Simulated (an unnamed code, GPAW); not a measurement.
**Cutoff, mesh and smearing for a 8-layer slab of Cu(111)**

Aim: the settings at which the work function of a 8-layer slab of Cu(111) stops moving.

Main program and level: GPAW 26.7.0 and the unnamed code; unnamed-code plane waves; slab in vacuum with a dipole correction, relaxation, in the first sound run; inputs show where later runs differ.

## (1) The starting structure

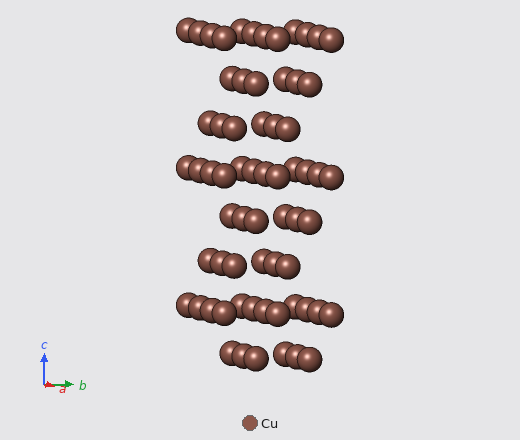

Start, viewed from the side, with the c axis up; copper brown. 3×2×1 cells are drawn. Some periodic images of atoms are drawn too.

The cell holds 8 atoms: 8 Cu. Cell: a = 2.553 Å, b = 2.553 Å, c = 28.590 Å, α = 90.0°, β = 90.0°, γ = 60.0°. Vacuum lies along c.

## (2) Relaxing the atoms

Forces are removed first; all later runs use this geometry. The lowest 4 atoms are held at bulk positions and keep their forces.

Input file input.yaml:

```yaml
crystal:
  lattice:
    - [2.5526554801, 0.0, 0.0]
    - [1.27632774, 2.2106644929, 0.0]
    - [0.0, 0.0, 28.5896413024]
  atoms:
    - { symbol: Cu, position: [0.6666666667, 0.6666666667, 0.2448439253] }
    - { symbol: Cu, position: [0.0, 0.0, 0.3177456609] }
    - { symbol: Cu, position: [0.3333333333, 0.3333333333, 0.3906473966] }
    - { symbol: Cu, position: [0.6666666667, 0.6666666667, 0.4635491322] }
    - { symbol: Cu, position: [0.0, 0.0, 0.5364508678] }
    - { symbol: Cu, position: [0.3333333333, 0.3333333333, 0.6093526034] }
    - { symbol: Cu, position: [0.6666666667, 0.6666666667, 0.6822543391] }
    - { symbol: Cu, position: [0.0, 0.0, 0.7551560747] }
kpoints:
  mp_grid: { grid: [14, 14, 1] }
hamiltonian:
  xc: pbe
scf:
  occupations: { method: fermi_dirac, width: 0.1 }
efield:
  axis: 3
  dipole_correction: true
  ramp_width: 0.05
relax:
  f_tol: 0.02
  max_steps: 60
  constraints: [{ sites: [0, 1, 2, 3] }]
output:
  write_potential: true
  write_density: true
  volumetric_format: npy
```

Started as:

```
dft run input.yaml --threads 2 --pin off --max-ram 4096MiB --backend cpu --events-out ev --progress --plain --runs-dir out
```

Numbers of over 12 decimals in the logs are rounded to 6 here.

Log:

```text
Engine: dft, x86_64-unknown-linux-gnu
Pseudopotentials: kind: paw
Pseudopotential: Cu, paw, valence charge 19, recommended cutoff 420 eV (normal), Cu.paw
Functional definition: PBE
  parameter kappa = 0.804
  parameter beta = 0.066725
  exchange = pbe_x(kappa = kappa, mu = beta*pi^2/3)
  correlation = pbe_c(beta = beta)
Crystal: 8 atoms, lattice volume = 161.333 Å³
Basis set: ecut = 420 eV, 3221 PW (Γ), exchange–correlation on 36×36×384 points (8 copies of the dense FFT grid, shifted against one another)
Bands: 92, of which v1, the nominal top of the filled ones, is band 76 counted from 1 (75 counted from 0)
Symmetry: 6 space group operations
k-points: 24 of 196 (time reversal used)
Non-local potential: Cu, projectors of the file, l = 0: 3, l = 1: 2, l = 2: 3, l = 3: 1
PAW form: soft (Blöchl's): semilocal exchange-correlation on the pseudo side does not see the compensation charge
PAW one-centre angular grid: Cu, 590 points (default); XC on 64 Gauss nodes
Initial density: superposition of atomic densities (neutral atoms: chi_scale 0, normalization atom), corrected by the library's trained network
Initial wavefunctions: pseudopotential atomic-orbital guess
Functional: x = pbe(κ = 0.804, μ = 0.219515), c = pbe(β = 0.066725)
SCF iter   1: F=—  HF=-53000.487064 eV  |F-HF|=—  |Δ(HF+E_count)|=         —  Δρ=1.48e-3  dr2=2.70e-2  ethr=1.77e-3  p=0.000 e·Å  D=7.67e-13 V/Å  ΔV_dip=-0.00 eV  dr2_dipole=2.41e-8  V_vac-E_F(+/−)=4.69/4.69 eV  ⟨swp⟩=6.2  Hψ=8480  notcnv=0  defer=67
efield: sawtooth ramp at fractional position 0.9750 (placed from the atoms, in the widest stretch of the axis that holds none; the zero of the levels goes with the place), width 0.0500; the density the first Hamiltonian is built on has a dipole p = 0.000 e·Å; the dipole correction subtracts the counter field D = 7.67e-13 V/Å, which shifts the + side's vacuum level by -0.00 eV against the − side's; the planar-averaged density in the ramp window peaks in size at 1.2e-4 e/Å³
preconditioner: auto → LDOS  [metal: Δε(μ)=0.147 eV  Ē_g=9.389 eV  σ=0.100 eV  W_gap=0.34  n_scr=24 (ndim 8)  ℏωp=27.4 eV  f_vac=0.396  D(μ)=2.72/eV (n_scr^D=14)  β→1.0]
SCF iter   2: F=—  HF=-53000.490425 eV  |F-HF|=—  |Δ(HF+E_count)|=   3.36e-3  Δρ=3.14e-3  dr2=1.15e-2  ethr=1.78e-5  p=0.000 e·Å  D=7.18e-7 V/Å  ΔV_dip=-0.00 eV  dr2_dipole=2.05e-8  V_vac-E_F(+/−)=4.80/4.80 eV  ⟨swp⟩=2.7  Hψ=4249  notcnv=0  defer=103
SCF iter   3: F=—  HF=-53000.488462 eV  |F-HF|=—  |Δ(HF+E_count)|=   1.96e-3  Δρ=5.74e-4  dr2=5.40e-4  ethr=7.55e-6  p=-0.000 e·Å  D=-2.81e-7 V/Å  ΔV_dip=0.00 eV  dr2_dipole=6.36e-10  V_vac-E_F(+/−)=4.77/4.77 eV  ⟨swp⟩=2.0  Hψ=3018  notcnv=0  defer=103
SCF iter   4: F=—  HF=-53000.488374 eV  |F-HF|=—  |Δ(HF+E_count)|=   8.80e-5  Δρ=3.18e-4  dr2=2.51e-4  ethr=3.55e-7  p=-0.000 e·Å  D=-3.05e-7 V/Å  ΔV_dip=0.00 eV  dr2_dipole=8.46e-9  V_vac-E_F(+/−)=4.78/4.78 eV  ⟨swp⟩=2.9  Hψ=3710  notcnv=0  defer=103
SCF iter   5: F=—  HF=-53000.488381 eV  |F-HF|=—  |Δ(HF+E_count)|=   7.56e-6  Δρ=1.52e-4  dr2=6.94e-5  ethr=1.65e-7  p=-0.000 e·Å  D=-5.36e-7 V/Å  ΔV_dip=0.00 eV  dr2_dipole=4.24e-9  V_vac-E_F(+/−)=4.78/4.78 eV  ⟨swp⟩=2.2  Hψ=2775  notcnv=0  defer=103
SCF iter   6: F=—  HF=-53000.488387 eV  |F-HF|=—  |Δ(HF+E_count)|=   5.83e-6  Δρ=8.27e-5  dr2=1.02e-5  ethr=4.56e-8  p=-0.000 e·Å  D=-2.81e-7 V/Å  ΔV_dip=0.00 eV  dr2_dipole=1.49e-9  V_vac-E_F(+/−)=4.79/4.79 eV  ⟨swp⟩=2.1  Hψ=2964  notcnv=0  defer=103
SCF iter   7: F=-53000.488386 eV  HF=-53000.488386 eV  |F-HF|=1.53e-7  |Δ(HF+E_count)|=   4.51e-7  Δρ=2.05e-5  dr2=9.71e-7  ethr=6.58e-9  p=-0.000 e·Å  D=-1.99e-7 V/Å  ΔV_dip=0.00 eV  dr2_dipole=2.17e-10  V_vac-E_F(+/−)=4.79/4.79 eV  ⟨swp⟩=11.7  Hψ=20957  notcnv=0
SCF 1 converged in 7 iterations: F = -53000.488386 eV  dr2 = 9.71e-7
  greatest PAW one-centre occupation: 1.000 electrons in one spin orbital (limit 2), on the Cu atom at site 0 (counted from 0), in its partial waves of l = 0
relax step   1: F+E_penalty+E_count = -53000.48838629 eV  Δ(F+E_penalty+E_count) = +0.000e0 eV  max|allowed force component| = 3.194e-2 eV/Å  Δτ_max = 0.0000 Å  (7 SCF iters, dr2 threshold 1.00e-5 eV, accepted)
Initial density: handed on by an earlier stage of this run
Initial wavefunctions: those handed on with the density
iter 1 solved again at ethr=1.38e-6 eV; its pass at ethr=3.10e-3 eV (dr2=2.10e-3 eV) is discarded
SCF iter   1: F=—  HF=-53000.490202 eV  |F-HF|=—  |Δ(HF+E_count)|=         —  Δρ=1.56e-3  dr2=2.14e-3  ethr=1.38e-6  p=0.000 e·Å  D=4.09e-7 V/Å  ΔV_dip=-0.00 eV  dr2_dipole=2.23e-5  V_vac-E_F(+/−)=4.79/4.79 eV  ⟨swp⟩=2.9  Hψ=6859  notcnv=0  defer=138
efield: sawtooth ramp at fractional position 0.9750 (handed on by an earlier solve), width 0.0500; the density the first Hamiltonian is built on has a dipole p = 0.000 e·Å; the dipole correction subtracts the counter field D = 4.09e-7 V/Å, which shifts the + side's vacuum level by -0.00 eV against the − side's; the planar-averaged density in the ramp window peaks in size at 6.3e-5 e/Å³
preconditioner: auto → LDOS  [metal: Δε(μ)=0.130 eV  Ē_g=9.434 eV  σ=0.100 eV  W_gap=0.30  n_scr=24 (ndim 8)  ℏωp=27.4 eV  f_vac=0.396  D(μ)=2.71/eV (n_scr^D=14)  β→1.0]
SCF iter   2: F=—  HF=-53000.489352 eV  |F-HF|=—  |Δ(HF+E_count)|=   8.50e-4  Δρ=7.33e-4  dr2=9.99e-4  ethr=1.38e-6  p=0.000 e·Å  D=5.09e-4 V/Å  ΔV_dip=-0.01 eV  dr2_dipole=1.92e-4  V_vac-E_F(+/−)=4.78/4.80 eV  ⟨swp⟩=2.0  Hψ=3691  notcnv=0  defer=138
SCF iter   3: F=—  HF=-53000.489317 eV  |F-HF|=—  |Δ(HF+E_count)|=   3.48e-5  Δρ=9.78e-4  dr2=1.02e-3  ethr=6.57e-7  p=-0.000 e·Å  D=-1.88e-4 V/Å  ΔV_dip=0.01 eV  dr2_dipole=9.50e-5  V_vac-E_F(+/−)=4.80/4.80 eV  ⟨swp⟩=2.0  Hψ=3841  notcnv=0  defer=138
SCF iter   4: F=—  HF=-53000.489143 eV  |F-HF|=—  |Δ(HF+E_count)|=   1.74e-4  Δρ=2.18e-4  dr2=5.51e-5  ethr=6.57e-7  p=-0.000 e·Å  D=-6.45e-5 V/Å  ΔV_dip=0.00 eV  dr2_dipole=7.34e-6  V_vac-E_F(+/−)=4.80/4.80 eV  ⟨swp⟩=2.0  Hψ=2889  notcnv=0  defer=138
SCF iter   5: F=—  HF=-53000.489093 eV  |F-HF|=—  |Δ(HF+E_count)|=   5.00e-5  Δρ=1.03e-4  dr2=1.27e-5  ethr=3.62e-8  p=-0.000 e·Å  D=-6.88e-6 V/Å  ΔV_dip=0.00 eV  dr2_dipole=2.49e-6  V_vac-E_F(+/−)=4.80/4.80 eV  ⟨swp⟩=2.0  Hψ=3144  notcnv=0  defer=138
SCF iter   6: F=—  HF=-53000.489091 eV  |F-HF|=—  |Δ(HF+E_count)|=   1.92e-6  Δρ=1.75e-5  dr2=3.81e-7  ethr=8.34e-9  p=-0.000 e·Å  D=-8.89e-6 V/Å  ΔV_dip=0.00 eV  dr2_dipole=8.15e-8  V_vac-E_F(+/−)=4.80/4.80 eV  ⟨swp⟩=2.0  Hψ=3396  notcnv=0  defer=138
SCF iter   7: F=-53000.489092 eV  HF=-53000.489092 eV  |F-HF|=7.60e-8  |Δ(HF+E_count)|=   2.78e-7  Δρ=5.44e-6  dr2=3.57e-8  ethr=6.58e-11  p=-0.000 e·Å  D=-8.52e-6 V/Å  ΔV_dip=0.00 eV  dr2_dipole=6.01e-9  V_vac-E_F(+/−)=4.80/4.80 eV  ⟨swp⟩=10.8  Hψ=16927  notcnv=0
SCF 2 converged in 7 iterations: F = -53000.489092 eV  dr2 = 3.57e-8
relax step   2: F+E_penalty+E_count = -53000.48909178 eV  Δ(F+E_penalty+E_count) = -7.055e-4 eV  max|allowed force component| = 1.875e-2 eV/Å  Δτ_max = 0.0151 Å  (7 SCF iters, accepted)
SCF iter   1: F=—  HF=-53000.491782 eV  |F-HF|=—  |Δ(HF+E_count)|=         —  Δρ=2.26e-3  dr2=4.51e-3  ethr=2.95e-5  p=-0.000 e·Å  D=-7.83e-6 V/Å  ΔV_dip=0.00 eV  dr2_dipole=8.27e-5  V_vac-E_F(+/−)=4.80/4.80 eV  ⟨swp⟩=4.8  Hψ=4641  notcnv=0  defer=138
efield: sawtooth ramp at fractional position 0.9750 (handed on by an earlier solve), width 0.0500; the density the first Hamiltonian is built on has a dipole p = -0.000 e·Å; the dipole correction subtracts the counter field D = -7.83e-6 V/Å, which shifts the + side's vacuum level by +0.00 eV against the − side's; the planar-averaged density in the ramp window peaks in size at 6.5e-5 e/Å³
preconditioner: auto → LDOS  [metal: Δε(μ)=0.129 eV  Ē_g=9.428 eV  σ=0.100 eV  W_gap=0.30  n_scr=24 (ndim 8)  ℏωp=27.4 eV  f_vac=0.395  D(μ)=2.72/eV (n_scr^D=14)  β→1.0]
SCF iter   2: F=—  HF=-53000.490023 eV  |F-HF|=—  |Δ(HF+E_count)|=   1.76e-3  Δρ=1.20e-3  dr2=2.82e-3  ethr=2.97e-6  p=0.001 e·Å  D=8.41e-4 V/Å  ΔV_dip=-0.02 eV  dr2_dipole=1.09e-3  V_vac-E_F(+/−)=4.78/4.80 eV  ⟨swp⟩=2.2  Hψ=4307  notcnv=0  defer=138
SCF iter   3: F=—  HF=-53000.489941 eV  |F-HF|=—  |Δ(HF+E_count)|=   8.14e-5  Δρ=1.51e-3  dr2=2.78e-3  ethr=1.86e-6  p=-0.000 e·Å  D=-2.20e-4 V/Å  ΔV_dip=0.01 eV  dr2_dipole=6.02e-4  V_vac-E_F(+/−)=4.81/4.80 eV  ⟨swp⟩=2.1  Hψ=3861  notcnv=0  defer=138
SCF iter   4: F=—  HF=-53000.489529 eV  |F-HF|=—  |Δ(HF+E_count)|=   4.12e-4  Δρ=1.23e-4  dr2=1.29e-4  ethr=1.83e-6  p=0.000 e·Å  D=6.15e-5 V/Å  ΔV_dip=-0.00 eV  dr2_dipole=1.12e-4  V_vac-E_F(+/−)=4.80/4.80 eV  ⟨swp⟩=2.0  Hψ=3213  notcnv=0  defer=138
SCF iter   5: F=—  HF=-53000.489541 eV  |F-HF|=—  |Δ(HF+E_count)|=   1.14e-5  Δρ=2.13e-4  dr2=4.88e-5  ethr=8.47e-8  p=-0.000 e·Å  D=-9.75e-6 V/Å  ΔV_dip=0.00 eV  dr2_dipole=6.34e-6  V_vac-E_F(+/−)=4.80/4.80 eV  ⟨swp⟩=2.0  Hψ=3083  notcnv=0  defer=138
SCF iter   6: F=—  HF=-53000.489482 eV  |F-HF|=—  |Δ(HF+E_count)|=   5.85e-5  Δρ=5.07e-5  dr2=2.63e-6  ethr=3.21e-8  p=-0.000 e·Å  D=-3.49e-5 V/Å  ΔV_dip=0.00 eV  dr2_dipole=1.17e-7  V_vac-E_F(+/−)=4.80/4.80 eV  ⟨swp⟩=2.0  Hψ=3000  notcnv=0  defer=138
SCF iter   7: F=—  HF=-53000.489482 eV  |F-HF|=—  |Δ(HF+E_count)|=   5.78e-8  Δρ=7.43e-6  dr2=1.15e-7  ethr=1.73e-9  p=-0.000 e·Å  D=-2.39e-5 V/Å  ΔV_dip=0.00 eV  dr2_dipole=4.50e-8  V_vac-E_F(+/−)=4.80/4.80 eV  ⟨swp⟩=2.0  Hψ=3617  notcnv=0  defer=138
SCF iter   8: F=—  HF=-53000.489483 eV  |F-HF|=—  |Δ(HF+E_count)|=   4.59e-7  Δρ=9.94e-6  dr2=1.19e-7  ethr=6.58e-11  p=-0.000 e·Å  D=-2.19e-5 V/Å  ΔV_dip=0.00 eV  dr2_dipole=1.47e-8  V_vac-E_F(+/−)=4.80/4.80 eV  ⟨swp⟩=10.1  Hψ=16497  notcnv=0
SCF iter   9: F=-53000.489483 eV  HF=-53000.489483 eV  |F-HF|=5.68e-10  |Δ(HF+E_count)|=   6.54e-8  Δρ=3.03e-6  dr2=1.18e-8  ethr=6.58e-11  p=-0.000 e·Å  D=-2.26e-5 V/Å  ΔV_dip=0.00 eV  dr2_dipole=3.21e-13  V_vac-E_F(+/−)=4.80/4.80 eV  ⟨swp⟩=7.8  Hψ=15534  notcnv=0
SCF 3 converged in 9 iterations: F = -53000.489483 eV  dr2 = 1.18e-8
  greatest PAW one-centre occupation: 1.000 electrons in one spin orbital (limit 2), on the Cu atom at site 7 (counted from 0), in its partial waves of l = 0
relax step   3: F+E_penalty+E_count = -53000.48948267 eV  Δ(F+E_penalty+E_count) = -3.909e-4 eV  max|allowed force component| = 3.454e-4 eV/Å  Δτ_max = 0.0218 Å  (9 SCF iters, accepted)
NSCF: frozen V_eff on 24 k-points
the band table was solved once a step of the walk had ended and its energy, with any forces and stress, was formed, with the checks that follow a solve (10916 applications of the Hamiltonian). They found nothing against the state; the energy, forces and stress were not computed again (output.eigenvalues in the input reference)
WARN: The output density's exchange-correlation potential varies sharply where the density is thin. Do not read a vacuum level from v_tot or v_xc, or from such a field of the output density. On a cell that repeats whose density bears no net charge and no dipole along the vacuum's axis use v_es (v_loc + v_h of the components); under efield.dipole_correction with no amplitude use v_es + v_field, which holds any externa [...]
SCF converged after 9 iterations
Free energy (F): -53000.489483 eV
Harris-Foulkes:  -53000.489483 eV  (|F-HF|=5.68e-10)
Internal energy: -53000.399302 eV  (E = F + TS)
E sigma→0 (E₀):  -53000.444392 eV
Entropy (-TS):   -0.090181 eV (-11.273 meV/atom)
Fermi energy:    7.882959 eV
Dipole field:    D = -0.000022 V/Å  (p = -0.000019 e·Å, saw-weighted, corrected)
Work function:   Φ+ = 4.7975 eV   Φ− = 4.7968 eV
Levels:          The Fermi level and band energies are counted from a zero that moves with the ramp; work functions are not
--- Per-component energies (eV) ---
  E_band       = -4216.634870
  E_kinetic    = 2398.354972
  E_local      = -341704.236685  (includes V_loc(G=0)·N_el)
  E_nonlocal   = 3122.532524
  E_hartree    = 168255.025393
  E_xc         = -714.351581
  E_vxc        = -921.642970  (∫ρ·V_xc dr)
  E_paw        = -13306.781131  (= ΣΔE_a)
  E_vpaw       = -3621.708324  (= ΣTr[D̂ρ^β])
  E_aug_tail   = 0.002262  (compensation charges beyond the density's cutoff)
  E_efield     = 0.000000  (sawtooth field / dipole correction)
  E_vefield    = 0.000050  (∫n·V_field dr)
  E_ewald      = 128949.054944
  E_smearing   = -0.090181  (= −TS)
  E_closure    = 0.000000  (closes the sum)
  Σ components = -53000.489483   (vs F -53000.489483, Δ=0.00e0)
--- Forces (eV/Å), atoms counted from 1 ---
  atom   1  Cu     0.00000000     0.00000000    -0.00107971
  atom   2  Cu     0.00000000    -0.00000000    -0.03156699
  atom   3  Cu     0.00000000    -0.00000000    -0.01397963
  atom   4  Cu    -0.00000000     0.00000000     0.04547722
  atom   5  Cu     0.00000000    -0.00000000     0.00032172
  atom   6  Cu     0.00000000     0.00000000     0.00034543
  atom   7  Cu     0.00000000     0.00000000     0.00032808
  atom   8  Cu    -0.00000000     0.00000000     0.00006487
  max |Σ_I F_I| component: 8.90e-5 eV/Å
--- Band table (eV; the first three rows and the last of 24) ---
  k-point 0: bands = [... 72 lower, 5.9804, 6.1305, 6.1305, 6.2524, 6.2524, 6.2817, 6.2817, 7.1402, ... 12 higher]
  k-point 1: bands = [... 72 lower, 5.9907, 6.0450, 6.1322, 6.2138, 6.2539, 6.2848, 6.6302, 7.5358, ... 12 higher]
  k-point 2: bands = [... 72 lower, 5.9867, 6.1352, 6.1569, 6.2577, 6.2930, 6.5847, 7.2710, 8.3010, ... 12 higher]
  k-point 23: bands = [... 72 lower, 10.5284, 10.5356, 10.6595, 10.8706, 11.1906, 11.5486, 11.9624, 12.3975, ... 12 higher]
--- Relaxed structure (3 steps of the walk, 3 accepted, 0 SCFs on fresh bases) ---
  F+E_penalty+E_count = -53000.48948267 eV   max|allowed force component| = 3.454e-4 eV/Å
  atoms:
    - { symbol: Cu, position: [0.666667, 0.666667, 0.2448439253] }
    - { symbol: Cu, position: [0.0, 0.0, 0.3177456609] }
    - { symbol: Cu, position: [0.333333, 0.333333, 0.3906473966] }
    - { symbol: Cu, position: [0.666667, 0.666667, 0.4635491322] }
    - { symbol: Cu, position: [-5.290854099440195e-19, 2.6454270497719133e-19, 0.537089] }
    - { symbol: Cu, position: [0.333333, 0.333333, 0.610381] }
    - { symbol: Cu, position: [0.666667, 0.666667, 0.683544] }
    - { symbol: Cu, position: [-1.0645353188252314e-18, 5.322676594230408e-19, 0.756440] }
```

Run time: 27 s. Hardware: 2 threads of Intel Xeon 6975P-C (Granite Rapids), shared host; peak memory 0.66 GiB; 53 s of CPU time.

Step by step:

| step | energy less that of the first step (eV) | largest force component (eV/Å) |
| --- | --- | --- |
| 1 | 0.0000 | 0.0319 |
| 2 | -0.0007 | 0.0187 |
| 3 | -0.0011 | 0.0003 |

The run keeps the 6 symmetry operations that it works with, so distortions that break them were not tested.

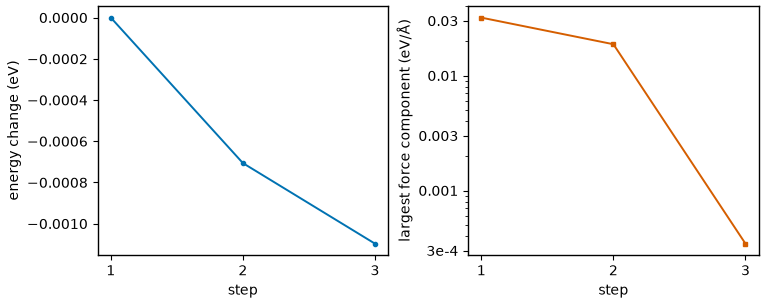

Energy and largest force along the relaxation.

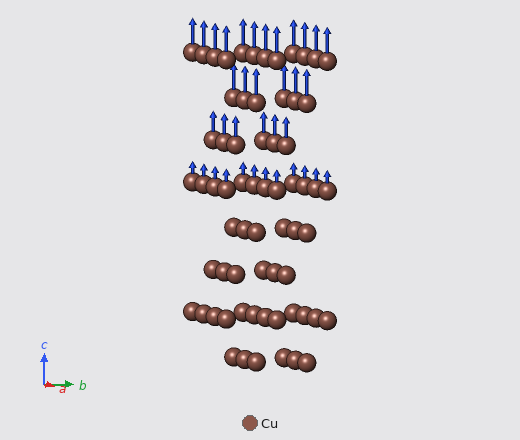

Displacements in the relaxation, exaggerated; the longest in the cell stands for 0.04 Å. 3×2×1 cells are drawn. Some periodic images of atoms are drawn too.

The atoms that moved most (Å):

| atom | dx | dy | dz | length |
| --- | --- | --- | --- | --- |
| Cu7 | 0.000 | 0.000 | 0.037 | 0.037 |
| Cu8 | 0.000 | 0.000 | 0.037 | 0.037 |
| Cu6 | 0.000 | 0.000 | 0.029 | 0.029 |
| Cu5 | 0.000 | 0.000 | 0.018 | 0.018 |

Numbers from this step:

```yaml
free_energy: -53000.4895 eV
smearing_term_ts: 0.09018 eV
symmetry_operations: 6
upper_work_function: 4.798 eV
lower_work_function: 4.797 eV
dipole_along_the_normal: -1.94e-5 e·Å
dipole_field: -2.18e-5 V/Å
vacuum_level_above: 12.68 eV
vacuum_level_below: 12.68 eV
```

The electrostatic potential energy of an electron (with the applied field's), less the Fermi level, planar mean oscillates, so the rows of the table below give means over windows of 2.08 Å about each position, cut where the curve ends. Its maxima inside the range that stand out by 2 % of the span (Å: eV): 8.0: -0.0196, 10.1: -0.0276, 12.2: -0.0194, 14.3: 0.0817, 16.4: 0.0447, 18.5: -0.00147, 20.5: -0.0649. Its minima: 7.0: -17.3, 9.1: -17.5, 11.2: -17.5, 13.3: -17.5, 15.3: -17.5, 17.4: -17.4, 19.5: -17.5, 21.6: -17.3.

Table of electrostatic potential energy of an electron (with the applied field's), less the Fermi level, planar mean by z; means over each step:

| z (Å) | electrostatic potential energy of an electron (with the applied field's), less the Fermi level, planar mean (eV) |
| --- | --- |
| 1.04 | 4.80 |
| 3.12 | 4.79 |
| 5.20 | 3.60 |
| 7.28 | -8.71 |
| 9.36 | -8.87 |
| 11.44 | -8.84 |
| 13.52 | -8.81 |
| 15.60 | -8.82 |
| 17.68 | -8.82 |
| 19.76 | -8.87 |
| 21.84 | -8.22 |
| 23.92 | 4.47 |
| 26.00 | 4.80 |
| 28.08 | 4.80 |

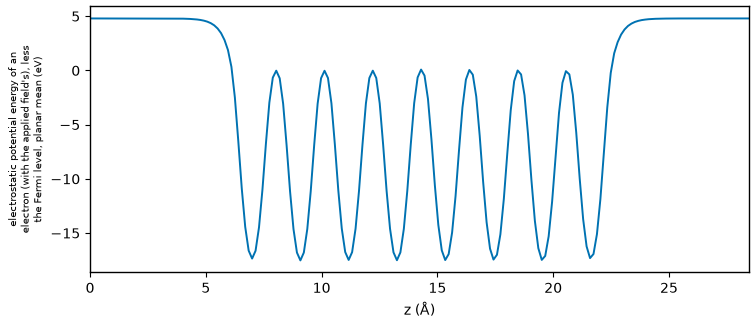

Electrostatic potential energy of an electron (with the applied field's), less the Fermi level, planar mean, plotted against z.

The valence density, planar mean oscillates, so the rows of the table below give means over windows of 2.08 Å about each position, cut where the curve ends. Its maxima inside the range that stand out by 2 % of the span (Å: e/Å³): 7.0: 4.72, 9.1: 4.72, 11.2: 4.72, 13.3: 4.72, 15.3: 4.71, 17.4: 4.69, 19.5: 4.67, 21.6: 4.67. Its minima: 8.0: 0.243, 10.1: 0.245, 12.2: 0.245, 14.3: 0.239, 16.4: 0.242, 18.5: 0.244, 20.5: 0.244.

Table of valence density, planar mean by z; means over each step:

| z (Å) | valence density, planar mean (e/Å³) |
| --- | --- |
| 3.12 | 2.0e-4 |
| 5.20 | 0.0451 |
| 7.28 | 1.61 |
| 9.36 | 1.62 |
| 11.44 | 1.62 |
| 13.52 | 1.62 |
| 15.60 | 1.62 |
| 17.68 | 1.62 |
| 19.76 | 1.62 |
| 21.84 | 1.58 |
| 23.92 | 0.0119 |
| 26.00 | 5.9e-5 |

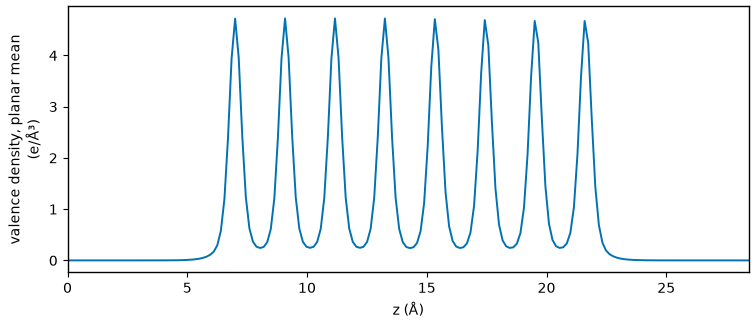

Valence density, planar mean against z.

The relaxation lowered the energy of the cell by 0.00110 eV.

(Part 1 of 3 ends here.)

[Logs are printed without paths, hosts, clocks, repeated set-up lines and the standing remarks that a program may print on its own settings, such as how far it seeks lower states.]

[Hosts, paths, dates, database ids (printed as entryN), source tags and the programs' standing remarks are cut or masked in the printed files.]
